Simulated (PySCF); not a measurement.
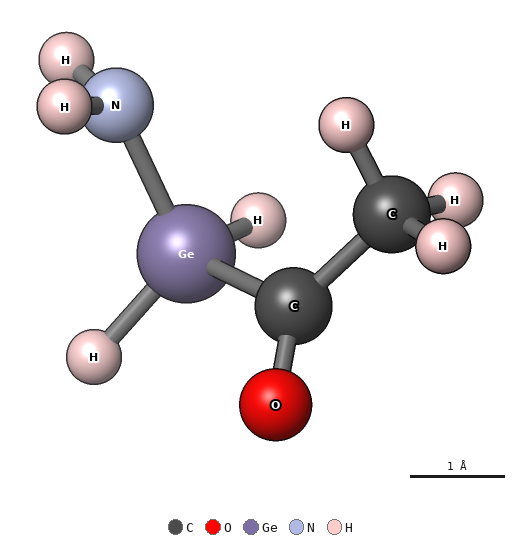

*The structure (ball-and-stick view, seen at a tilt). Sticks mark near contacts.*

Bond lengths as drawn: C–C 1.50 Å, C–Ge 2.01 Å, C–H 1.09 Å, C–O 1.20 Å, Ge–H 1.51 to 1.52 Å, Ge–N 1.82 Å and H–N 1.01 Å.

Run report: C₂H₇GeNO, excited-state calculation

The run: excited-state calculation of C₂H₇GeNO, SMILES C[C](=O)[GeH2][NH2]. Method and program: TDDFT PBE0/def2-SVPD, vertical, gas phase, core orbitals frozen in the response (PySCF 2.14.0).

The geometry comes from this level: GFN2-xTB.

### Log
```
coarse grid: 45384 points
cycle   1  E = -2286.3480528555  dE = -1.317e-01  |g| = 8.683e-01  |ddm| = 4.257e+00
cycle   2  E = -2285.8871170504  dE =  4.609e-01  |g| = 1.741e+00  |ddm| = 2.822e+00
cycle   3  E = -2286.4838835905  dE = -5.968e-01  |g| = 2.279e-01  |ddm| = 1.860e+00
cycle   4  E = -2286.4929396538  dE = -9.056e-03  |g| = 7.729e-02  |ddm| = 3.017e-01
cycle   5  E = -2286.4940398409  dE = -1.100e-03  |g| = 2.338e-02  |ddm| = 1.202e-01
cycle   6  E = -2286.4941596250  dE = -1.198e-04  |g| = 5.029e-03  |ddm| = 3.196e-02
cycle   7  E = -2286.4941649779  dE = -5.353e-06  |g| = 1.294e-03  |ddm| = 8.940e-03
final grid: 95264 points
cycle   8  E = -2286.4941629768  dE =  5.661e-07  |g| = 2.229e-03  |ddm| = 5.074e-03
cycle   9  E = -2286.4941599876  dE =  2.989e-06  |g| = 4.541e-03  |ddm| = 5.416e-03
cycle  10  E = -2286.4941639314  dE = -3.944e-06  |g| = 3.077e-04  |ddm| = 3.596e-03
cycle  11  E = -2286.4941639508  dE = -1.935e-08  |g| = 3.578e-05  |ddm| = 4.333e-04
cycle  12  E = -2286.4941639510  dE = -2.296e-10  |g| = 9.128e-06  |ddm| = 5.062e-05
```

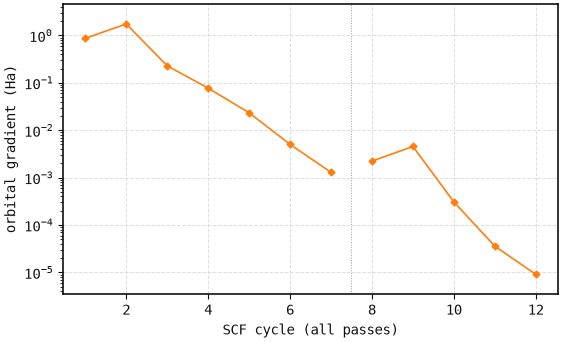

*Convergence of the self-consistent field: orbital gradient against the SCF cycle. The dotted line marks the change from a coarse to the final integration grid.*

The first 7 cycles use a coarse grid, the final grid takes over at cycle 8, and the field converges after 12 cycles in all.

```
converged SCF energy = -2286.4941639510

Static polarisability (au): isotropic 67.293, principal 56.764 68.103 77.012

Singlet excitations
state   eV       nm        f      main configurations
  1   3.5854    345.8   0.00145   H->L 0.95
  2   5.1861    239.1   0.00591   H-1->L 0.96
  3   6.0701    204.3   0.01884   H->L+1 0.92
  4   6.3941    193.9   0.00840   H->L+2 0.95
  5   6.6181    187.3   0.02024   H-1->L+1 0.91
  6   6.9860    177.5   0.17282   H->L+3 0.85

Triplet excitations (Tamm-Dancoff, eV): 2.9165 4.9954
```

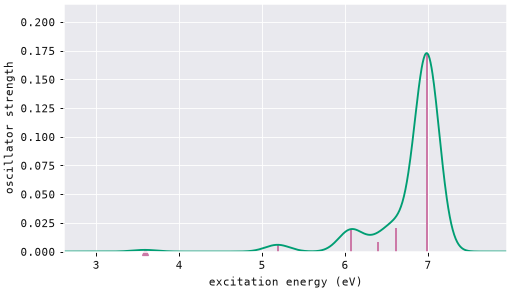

*Computed excitations as sticks (degenerate states added up, dark ones marked on the axis), with a Gaussian envelope of 0.35 eV full width at half maximum, scaled to the tallest.*

Of the 6 states the lowest lies at 3.59 eV (f = 0.001); the strongest line is at 6.99 eV, or 177 nm (f = 0.173).

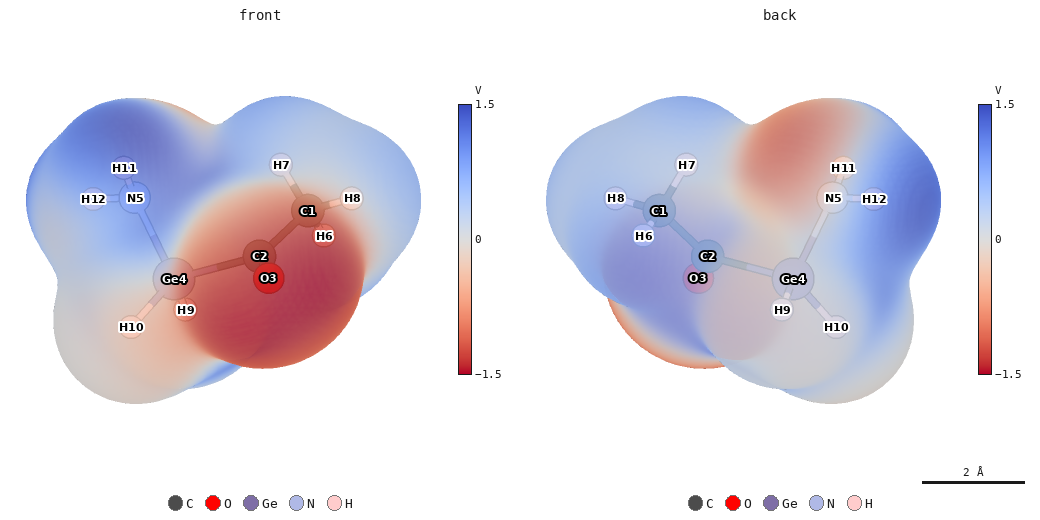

*The electrostatic potential painted on the density surface at 0.001 e/bohr³, seen at a tilt and from behind; red is negative and blue positive.*

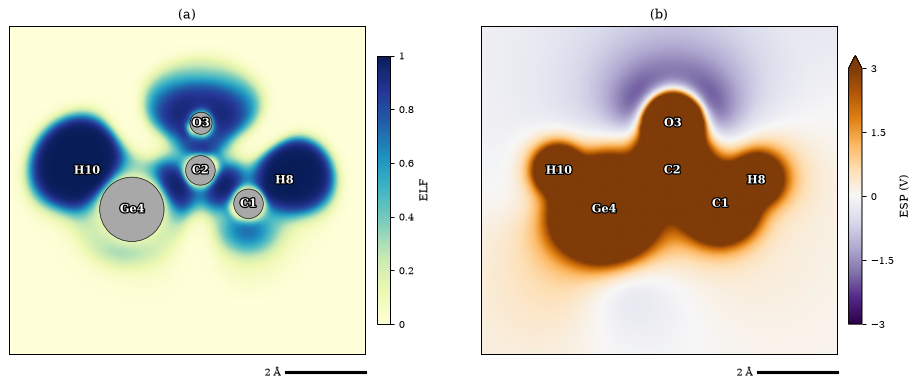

*(a) electron localisation function; (b) molecular electrostatic potential on the plane of atoms O3, C2 and Ge4. Grey discs, where drawn, cover atomic cores.*

C–O (1.20 Å): the ELF peaks at about 0.85 between the atoms (a multiple bond by its length, whose ELF region spreads away from the axis). C–C (1.50 Å): the ELF peaks at about 0.95 between the atoms, which marks a shared electron pair. C–Ge (2.01 Å): the ELF peaks at about 0.95 in the valence shell of C, 0.7 Å from its nucleus, and is about 0.75 at the midpoint. C–H (1.09 Å): the ELF climbs to about 1 towards the hydrogen, as it does in any bond to H (a covalent bond by its length). Ge–H (1.52 Å): the ELF climbs to about 1 towards the hydrogen.

This output came from the following input.

### Input
```
{"job": {"kind": "uv", "xc": "PBE0", "basis": "def2-SVPD", "nstates": 6, "ntriplets": 2}, "charge": 0, "multiplicity": 1}
C     -1.651843     0.307628     0.789053
C     -0.987038    -0.652815    -0.144657
O     -1.579035    -1.339178    -0.936898
Ge     1.020693    -0.720823    -0.039708
N      1.581537     0.986530    -0.350112
H     -1.413311     0.012984     1.810588
H     -1.222346     1.295375     0.625662
H     -2.730183     0.331672     0.646907
H      1.565298    -1.016907     1.336472
H      1.551676    -1.761404    -1.006668
H      1.296245     1.394661    -1.230498
H      2.569507     1.161592    -0.232011
```

The first line tells a small driver script what to run in PySCF; the rest is the geometry in Å.

Run as:
```bash
OMP_NUM_THREADS=1 python <driver script> task.json out
```

### Summary

- outcome: converged
- total energy: −2286.494164 hartree
- HOMO: −6.84 eV
- LUMO: −1.17 eV
- dipole moment: 2.45 D
- mean polarisability: 67.29 a.u.
- lowest singlet excitation: 3.59 eV
- hardware: 1 CPU thread, shared host
- wall time: 23 s
- peak memory: 0.78 GiB

### Notes

Spin–orbit coupling is left out, which matters for the heavy atoms.

Hardware used: one thread of Arm Neoverse V1. The machine was shared with other jobs.
